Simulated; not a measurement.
# The band structure of tetragonal SnO monolayer

Tetragonal SnO monolayer; a = 3.822 Å in the plane. These bands were calculated with the PBE functional (a plane-wave cutoff of 420 eV and 12 × 12 × 1 k-points). Zero is the top of the valence band.

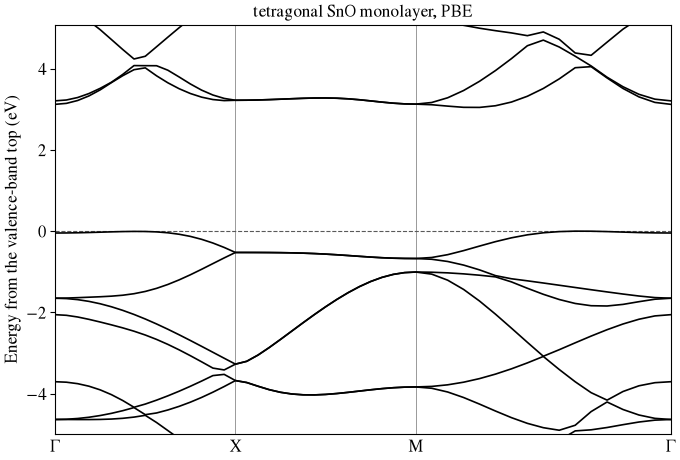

**Where on the path is the highest filled state?** Between Γ and M (about 38 % of the way from Γ). Another maximum, between Γ and X (about 44 % of the way from Γ), lies only 7 meV lower.

**Where does the lowest empty state lie?** Between M and Γ (about 25 % of the way from M).

**Is the gap on this path direct, and how large is it?** Indirect, 3.05 eV; the smallest vertical gap is 3.17 eV.

PBE as a rule gives too small a gap, so the measured one is probably larger. Spin–orbit coupling is left out.

The run (SCF, bands and DOS, PBE-D3(BJ), SnO, 4 atoms, k-mesh 12×12×1, cutoff 420 eV) took 41 s on 2 threads of Intel Xeon at 2.50GHz (Skylake/Cascade Lake), shared host.
